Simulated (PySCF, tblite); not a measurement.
**C₄H₉B₂N: geometry, infrared bands and NMR shifts**

Aim: predict the infrared bands and NMR shifts of C₄H₉B₂N (`BN(C)B(C)C#C`).

The runs use tblite 0.8.0 and PySCF 2.14.0, with density-fitted response routines of our own; the level of theory stands in each step. All values are computed, except where a source is named. Atoms are numbered from 0 throughout.

### Step 1. The molecule as given

16 atoms, charge 0, multiplicity 1; geometry from: force field or distance geometry start.

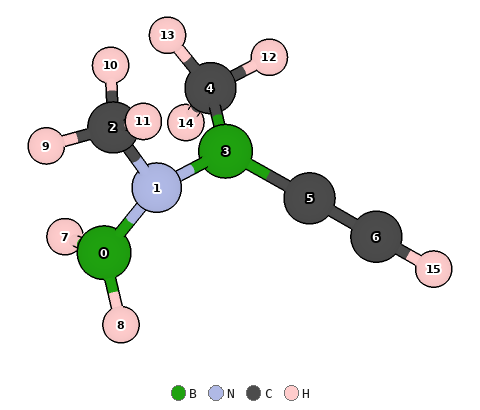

As it starts; boron green, nitrogen light blue, carbon dark grey, hydrogen pink, atoms numbered.

### Step 2. Optimising the geometry with GFN2-xTB

What the job is given:

```
{"job": {"kind": "relax", "xc": "GFN2-xTB", "basis": "xTB"}, "charge": 0, "multiplicity": 1}
B     -0.692800    -1.456400    -1.129100
N     -0.473400    -0.823000     0.205800
C     -1.625900    -0.658400     1.033100
B      0.462700     0.369200     0.182500
C      0.089600     1.770200    -0.378900
C      1.956900     0.061400     0.342000
C      3.151400    -0.193300     0.459900
H     -1.154600    -0.833400    -2.041600
H     -0.035600    -2.393300    -1.441000
H     -2.510900    -1.234500     0.652200
H     -1.950000     0.395100     1.080700
H     -1.431300    -1.039000     2.064100
H      0.813400     2.562800    -0.080100
H     -0.903100     2.147200    -0.039600
H      0.129000     1.753500    -1.506500
H      4.167100    -0.419200     0.585100
```

Command:

```bash
$ OMP_NUM_THREADS=1 python probes_run.py task.json out
```

One launch serves the whole session: the jobs run in the order shown.

Output:

```text
step      E/eV     max force
  0    -501.96597    2.376
  1    -502.07438    5.298
  2    -502.21130    1.613
  3    -502.29055    0.759
  4    -502.37269    0.602
  5    -502.41944    0.667
  6    -502.46099    0.586
  7    -502.50769    0.737
  8    -502.58479    0.976
  9    -502.67535    1.140
 10    -502.77921    0.957
 11    -502.86326    0.888
 12    -502.96670    1.052
 13    -503.06060    1.002
 14    -503.16087    0.873
 15    -503.24163    0.680
 16    -503.27892    1.062
 17    -503.35337    0.627
 18    -503.40109    0.540
 19    -503.46893    0.698
 20    -503.49848    0.575
 21    -503.52634    0.447
 22    -503.56183    0.408
 23    -503.57749    0.365
 24    -503.59723    0.331
 25    -503.61024    0.322
 26    -503.62352    0.259
 27    -503.63271    0.248
 28    -503.63930    0.223
 29    -503.64732    0.350
 30    -503.65588    0.335
 31    -503.66358    0.232
 32    -503.66924    0.246
 33    -503.67430    0.228
 34    -503.68062    0.298
 35    -503.68696    0.234
 36    -503.69185    0.204
 37    -503.69538    0.138
 38    -503.69887    0.170
 39    -503.70384    0.191
 40    -503.70922    0.189
 41    -503.71361    0.149
 42    -503.71755    0.135
 43    -503.72199    0.169
 44    -503.72741    0.229
 45    -503.73314    0.216
 46    -503.73823    0.170
 47    -503.74237    0.154
 48    -503.74610    0.142
 49    -503.74977    0.148
 50    -503.75311    0.166
 51    -503.75591    0.122
 52    -503.75889    0.146
 53    -503.76264    0.196
 54    -503.76724    0.247
 55    -503.77241    0.221
 56    -503.77688    0.166
 57    -503.78038    0.168
 58    -503.78386    0.201
 59    -503.78728    0.184
 60    -503.79068    0.179
 61    -503.79341    0.140
 62    -503.79601    0.136
 63    -503.79937    0.146
 64    -503.80406    0.162
 65    -503.81005    0.218
 66    -503.81667    0.250
 67    -503.82343    0.229
 68    -503.82963    0.225
 69    -503.83488    0.157
 70    -503.83943    0.184
 71    -503.84466    0.299
 72    -503.85120    0.204
 73    -503.85457    0.833
 74    -503.86162    0.177
 75    -503.86488    0.160
 76    -503.86804    0.114
 77    -503.87081    0.163
 78    -503.87690    0.149
 79    -503.88246    0.171
 80    -503.88632    0.293
 81    -503.88860    0.535
 82    -503.89260    0.153
 83    -503.89478    0.143
 84    -503.89799    0.130
 85    -503.90118    0.127
 86    -503.90259    0.099
 87    -503.90407    0.097
 88    -503.90594    0.115
 89    -503.90796    0.129
 90    -503.90982    0.094
 91    -503.91116    0.080
 92    -503.91245    0.139
 93    -503.91427    0.163
 94    -503.91684    0.165
 95    -503.92016    0.117
 96    -503.92179    0.100
 97    -503.92347    0.090
 98    -503.92517    0.111
 99    -503.92703    0.129
100    -503.92844    0.089
101    -503.92935    0.056
102    -503.92992    0.057
103    -503.93038    0.059
104    -503.93075    0.049
105    -503.93105    0.042
106    -503.93130    0.040
107    -503.93153    0.064
108    -503.93175    0.040
109    -503.93195    0.053
110    -503.93217    0.039
111    -503.93247    0.044
112    -503.93297    0.055
113    -503.93358    0.060
114    -503.93428    0.067
115    -503.93495    0.059
116    -503.93550    0.077
117    -503.93603    0.063
118    -503.93656    0.062
119    -503.93712    0.068
120    -503.93769    0.112
121    -503.93841    0.160
122    -503.93942    0.162
123    -503.94058    0.103
124    -503.94156    0.063
125    -503.94227    0.062
126    -503.94258    0.035
127    -503.94274    0.028
128    -503.94287    0.032
129    -503.94300    0.033
130    -503.94316    0.029
131    -503.94342    0.033
132    -503.94364    0.054
133    -503.94394    0.082
134    -503.94425    0.078
135    -503.94457    0.052
136    -503.94481    0.035
137    -503.94496    0.033
138    -503.94505    0.021
139    -503.94511    0.023
140    -503.94519    0.022
141    -503.94530    0.041
142    -503.94547    0.054
143    -503.94563    0.044
144    -503.94580    0.029
145    -503.94600    0.038
146    -503.94633    0.077
147    -503.94685    0.118
148    -503.94756    0.122
149    -503.94825    0.068
150    -503.94816    0.148
151    -503.94873    0.098
152    -503.94907    0.031
153    -503.94928    0.040
154    -503.94983    0.081
155    -503.95030    0.064
156    -503.95144    0.076
157    -503.95275    0.081
158    -503.95477    0.098
159    -503.95501    0.218
160    -503.94007    0.632
161    -503.95824    0.098
162    -503.95940    0.085
163    -503.96234    0.114
164    -503.96323    0.100
165    -503.96386    0.064
166    -503.96410    0.030
167    -503.96417    0.017
168    -503.96419    0.023
169    -503.96423    0.019
170    -503.96426    0.023
171    -503.96432    0.027
172    -503.96439    0.035
173    -503.96447    0.041
174    -503.96456    0.037
175    -503.96468    0.026
176    -503.96479    0.026
177    -503.96487    0.018
178    -503.96492    0.019
179    -503.96497    0.020
180    -503.96503    0.019
181    -503.96506    0.016
182    -503.96510    0.008
```

Along the way: (not every step is listed)

```tsv
step	energy from step 0 (eV)	largest force (eV/Å)
0	0.0000	2.3761
1	-0.1084	5.2978
2	-0.2453	1.6127
3	-0.3246	0.7587
4	-0.4067	0.6019
5	-0.4535	0.6674
6	-0.4950	0.5864
7	-0.5417	0.7370
8	-0.6188	0.9764
24	-1.6313	0.3307
40	-1.7432	0.1894
56	-1.8109	0.1665
72	-1.8852	0.2039
88	-1.9400	0.1149
104	-1.9648	0.0494
120	-1.9717	0.1124
136	-1.9788	0.0348
152	-1.9831	0.0311
168	-1.9982	0.0228
177	-1.9989	0.0185
178	-1.9989	0.0188
179	-1.9990	0.0197
180	-1.9991	0.0194
181	-1.9991	0.0159
182	-1.9991	0.0075
```

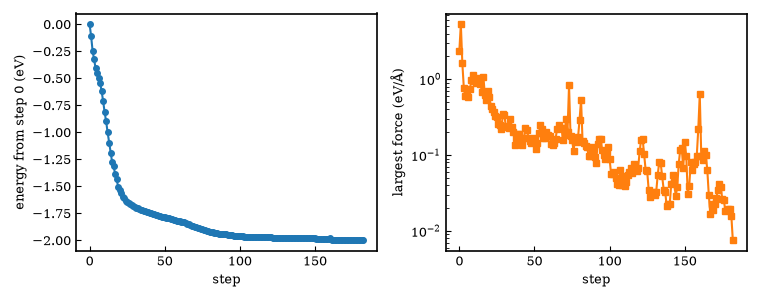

Energy and force, step by step.

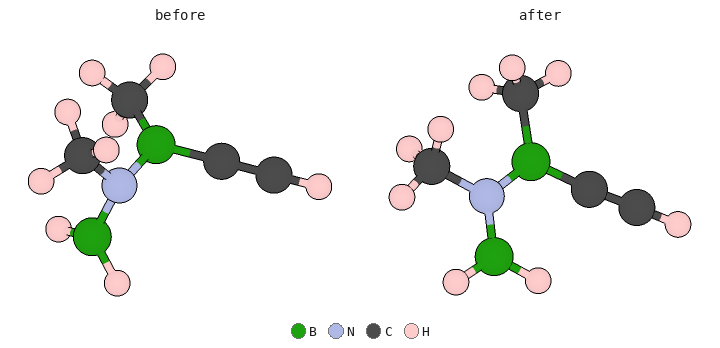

The geometry before (left) and after (right).

Close pairs (by a distance rule), those that changed most:

```tsv
bond	before (Å)	after (Å)	change (Å)
B0–N1	1.494	1.406	-0.087
N1–B3	1.516	1.430	-0.086
C4–H14	1.128	1.090	-0.038
C2–H9	1.123	1.088	-0.035
B3–C4	1.555	1.588	+0.033
N1–C2	1.428	1.457	+0.029
C4–H12	1.114	1.087	-0.027
C4–H13	1.115	1.090	-0.025
```

The final coordinates are the input of the step that follows.

### Step 3. Harmonic vibrations with GFN2-xTB

What the job is given:

```
{"job": {"kind": "ir", "xc": "GFN2-xTB", "basis": "xTB"}, "charge": 0, "multiplicity": 1}
B     -0.332982    -1.977822    -0.427649
N     -0.559514    -0.629581    -0.097350
C     -1.924732    -0.169067     0.122382
B      0.491388     0.331092     0.036121
C      0.184132     1.843311     0.411020
C      1.938179    -0.066246    -0.179129
C      3.111395    -0.288842    -0.334870
H     -1.244152    -2.710949    -0.521806
H      0.758504    -2.352994    -0.605396
H     -2.627236    -0.989682    -0.007850
H     -2.181185     0.623675    -0.583259
H     -2.038266     0.228159     1.133144
H      1.086436     2.445585     0.483690
H     -0.337271     1.919615     1.364855
H     -0.462728     2.312190    -0.330484
H      4.130436    -0.509500    -0.474831
```

Output:

```text
mode    cm-1     km/mol
  1      63.5      1.03
  2      87.2      0.26
  3     137.7      0.45
  4     157.5      0.79
  5     190.1      0.03
  6     254.3      0.88
  7     309.9      0.06
  8     375.0      0.59
  9     399.4      0.22
 10     407.4      0.65
 11     467.0      0.39
 12     478.5     12.88
 13     647.9      1.97
 14     669.3     16.53
 15     688.6     10.54
 16     841.9     82.78
 17     855.8    160.53
 18     857.6      1.82
 19     902.8     10.03
 20    1006.0      0.81
 21    1100.8     94.21
 22    1106.7      0.30
 23    1140.0     58.15
 24    1196.0     14.68
 25    1295.1    213.82
 26    1362.1    390.65
 27    1388.3     14.03
 28    1420.4     11.46
 29    1483.3      2.71
 30    1485.5     13.74
 31    1498.3      3.44
 32    1504.2      3.59
 33    2207.3     33.62
 34    2607.0    181.58
 35    2673.4    126.39
 36    2967.6     34.69
 37    2983.4     29.04
 38    2997.4     38.40
 39    3010.8     35.43
 40    3028.3     29.04
 41    3044.9     33.80
 42    3360.2      2.01
```

The strongest bands and the atoms that carry them (share of the mass-weighted mode):

```tsv
cm⁻¹	km/mol	atoms
842	82.8	H14 26 %, H13 26 %, B3 22 %, C4 17 %
856	160.5	H7 36 %, H8 35 %, B0 27 %
1101	94.2	B3 34 %, H9 26 %, C2 10 %
1140	58.1	B3 49 %
1295	213.8	B3 39 %, N1 37 %
1362	390.6	N1 46 %, B0 28 %
2607	181.6	H7 89 %
2673	126.4	H8 88 %
```

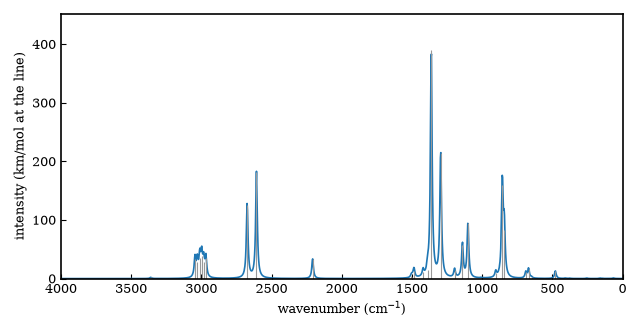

The infrared spectrum from these modes, unscaled. Lines are broadened to a width of 14 cm⁻¹ (Lorentzian).

### Step 4. NMR shieldings: PBE0/pcSseg-1

The job, as its differences from that of step 3:

```diff
@@ -1,2 +1,2 @@
-{"job": {"kind": "ir", "xc": "GFN2-xTB", "basis": "xTB"}, "charge": 0, "multiplicity": 1}
+{"job": {"kind": "nmr", "xc": "PBE0", "basis": "pcSseg-1"}, "charge": 0, "multiplicity": 1}
 B     -0.332982    -1.977822    -0.427649
```

Level: GIAO PBE0/pcSseg-1 NMR shielding, non-relativistic, gas phase.

Output:

```text
coarse grid: 13160 points
cycle   1  E = -261.8336916050  dE =  6.635e-01  |g| = 4.609e-01  |ddm| = 3.428e+00
cycle   2  E = -261.8221613546  dE =  1.153e-02  |g| = 5.123e-01  |ddm| = 9.194e-01
cycle   3  E = -261.8827988904  dE = -6.064e-02  |g| = 1.857e-01  |ddm| = 5.001e-01
cycle   4  E = -261.8914016540  dE = -8.603e-03  |g| = 3.326e-02  |ddm| = 1.373e-01
cycle   5  E = -261.8916401489  dE = -2.385e-04  |g| = 1.306e-02  |ddm| = 3.030e-02
cycle   6  E = -261.8916771059  dE = -3.696e-05  |g| = 3.623e-03  |ddm| = 1.076e-02
cycle   7  E = -261.8916798185  dE = -2.713e-06  |g| = 7.767e-04  |ddm| = 2.799e-03
final grid: 126592 points
cycle   8  E = -261.9301879898  dE = -4.752e-05  |g| = 8.030e-03  |ddm| = 3.327e-02
cycle   9  E = -261.9301835762  dE =  4.414e-06  |g| = 9.212e-03  |ddm| = 1.352e-02
cycle  10  E = -261.9302038017  dE = -2.023e-05  |g| = 1.624e-03  |ddm| = 7.224e-03
cycle  11  E = -261.9302043791  dE = -5.774e-07  |g| = 4.616e-04  |ddm| = 1.283e-03
cycle  12  E = -261.9302044215  dE = -4.240e-08  |g| = 2.203e-04  |ddm| = 4.435e-04
cycle  13  E = -261.9302044330  dE = -1.148e-08  |g| = 4.729e-05  |ddm| = 1.609e-04
cycle  14  E = -261.9302044335  dE = -5.275e-10  |g| = 1.009e-05  |ddm| = 4.287e-05
converged SCF energy = -261.9302044335

GIAO shielding tensors (ppm)
atom      isotropic    diamagn.    paramagn.     s11        s22        s33       span
  0 B       48.945     195.659    -146.713     11.290     30.708    104.838     93.548
  1 N       72.935     323.962    -251.027   -109.355     73.467    254.694    364.049
  2 C      141.867     244.797    -102.930    115.054    131.359    179.189     64.135
  3 B       54.481     191.857    -137.377      7.335     49.630    106.477     99.142
  4 C      176.959     253.879     -76.920    163.850    180.725    186.301     22.451
  5 C       90.566     257.842    -167.276    -21.694     -2.991    296.383    318.077
  6 C       74.321     262.198    -187.877      7.705     25.152    190.107    182.402
  7 H       26.286      30.799      -4.513     24.071     26.542     28.245      4.174
  8 H       25.799      31.204      -5.405     23.794     24.727     28.875      5.081
  9 H       28.276      29.012      -0.736     24.451     27.468     32.909      8.459
 10 H       28.413      29.612      -1.199     24.508     27.592     33.137      8.629
 11 H       28.404      29.610      -1.207     24.496     27.595     33.120      8.624
 12 H       30.435      29.809       0.626     26.113     29.589     35.602      9.490
 13 H       31.088      30.848       0.241     26.848     29.818     36.599      9.752
 14 H       31.089      30.803       0.285     26.875     29.769     36.623      9.749
 15 H       28.566      33.988      -5.422     24.783     25.311     35.603     10.820
```

Run time: 59 s. Hardware: 1 thread of Intel Xeon at 2.50GHz, shared host; peak memory 0.74 GiB.

Shifts follow as δ = σ(reference) − σ, with reference shieldings (ppm) from runs at the same level and on the same kind of geometry: ¹H TMS 31.72, ¹³C TMS 186.9, ¹⁵N NH3 267.7, ¹¹B BF3·OEt2 100.1. The references are single molecules in the gas phase, so shifts against H2O, NH3, PH3, H3PO4 or CFCl3 are not on the usual liquid scales and can be off by tens of ppm. Atoms listed in one row are averaged.

```tsv
atoms	environment	σ (ppm)	δ (ppm)	δ scaled to CDCl3
C6	terminal alkyne carbon	74.3	112.6	108.0
C5	alkyne carbon	90.6	96.4	92.1
C2	methyl carbon bonded to N	141.9	45.1	42.1
C4	methyl carbon bonded to B	177.0	10.0	7.8
H7, H8	hydrogen on a boron bonded to N	26.04	5.67	–
H9, H10, H11	hydrogen on a methyl carbon bonded to N	28.36	3.35	3.27
H15	hydrogen on a terminal alkyne carbon	28.57	3.15	3.08
H12, H13, H14	hydrogen on a methyl carbon bonded to B	30.87	0.85	0.90
B0	boron bonded to N, 2 H	48.9	51.1	–
B3	boron bonded to 2 C, N	54.5	45.6	–
N1	nitrogen bonded to C, 2 B	72.9	194.8	–
```

The scaled column applies a straight-line fit of computed shieldings to shifts measured in CDCl3 (root-mean-square error 0.16 ppm for H, 1.9 ppm for C).

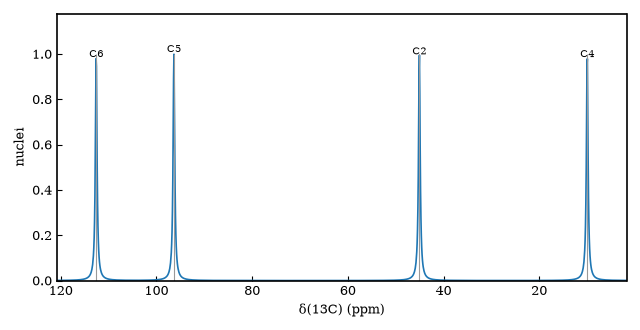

¹³C lines at the computed shifts, without couplings. Lines are broadened to a width of 0.41 ppm (Lorentzian).

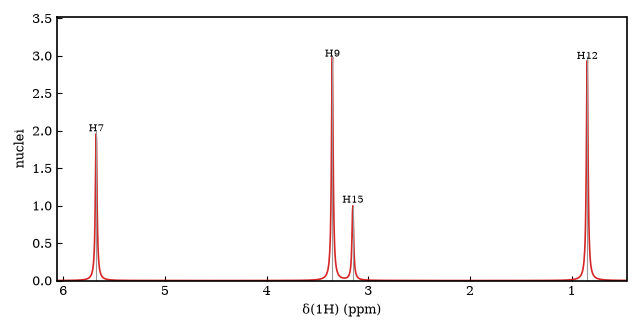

¹H lines at the computed shifts, without couplings. Lines are broadened to a width of 0.02 ppm (Lorentzian).

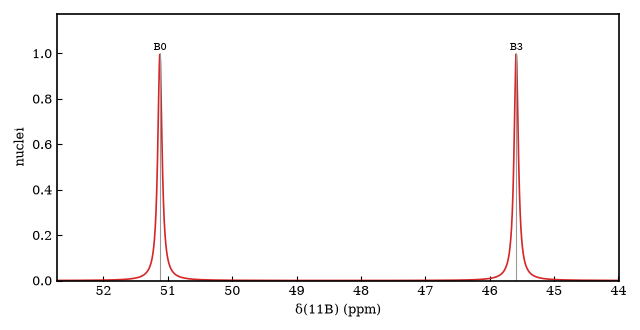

¹¹B lines at the computed shifts, without couplings. Lines are broadened to a width of 0.08 ppm (Lorentzian).

Charges from the same density, by scheme (e):

```tsv
atoms	Mulliken	IAO	Hirshfeld	ESP fit
B0	0.15	0.04	0.13	0.16
N1	-0.64	-0.26	-0.14	-0.11
C2	-0.07	-0.29	-0.06	-0.38
B3	0.58	0.29	0.21	0.61
C4	-0.54	-0.57	-0.19	-0.68
C5	-0.03	-0.13	-0.11	-0.32
C6	-0.27	-0.19	-0.08	-0.25
```

IAO charges:

B0 0.04; N1 -0.26; C2 -0.29; B3 0.29; C4 -0.57; C5 -0.13; C6 -0.19; H7 0.00; H8 0.01; H9 0.15; H10 0.14; H11 0.14; H12 0.16; H13 0.16; H14 0.16; H15 0.20

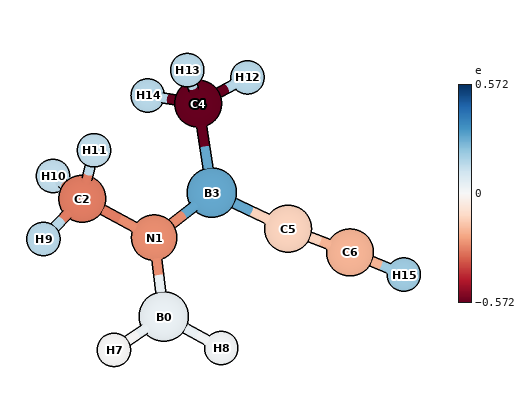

IAO charges, as colours on the atoms.

Mayer bond orders: B0–N1 1.21, N1–C2 0.94, N1–B3 1.12, B3–C4 1.03, B3–C5 0.97, C5–C6 2.53.

### Step 5. Summary of results

```
                                                              quantity                        value
                             strongest single infrared mode (GFN2-xTB)        1362 cm⁻¹, 391 km/mol
                                          zero-point energy (GFN2-xTB)                78.1 kcal/mol
                                ¹³C shifts against TMS (PBE0/pcSseg-1)  112.6, 96.4, 45.1, 10.0 ppm
¹H shifts against TMS (PBE0/pcSseg-1, means over atoms taken as alike)   5.67, 3.35, 3.15, 0.85 ppm
                           ¹¹B shifts against BF3·OEt2 (PBE0/pcSseg-1)               51.1, 45.6 ppm
                                ¹⁵N shifts against NH3 (PBE0/pcSseg-1)                    194.8 ppm
```

**Reading.** The optimisation took 182 steps and gained 1.999 eV; among the close pairs (by a distance rule), B0–N1 changed most, from 1.494 to 1.406 Å. All 42 modes are real, so the xTB geometry is a minimum. The strongest single mode, at 1362 cm⁻¹, moves mainly N1 and B0. Unscaled tight-binding wavenumbers are off by several per cent, some by more. Its intensities can rank the bands wrongly. At PBE0/pcSseg-1: The widest tensor belongs to N1: span 364 ppm, with a paramagnetic part of -251 ppm.
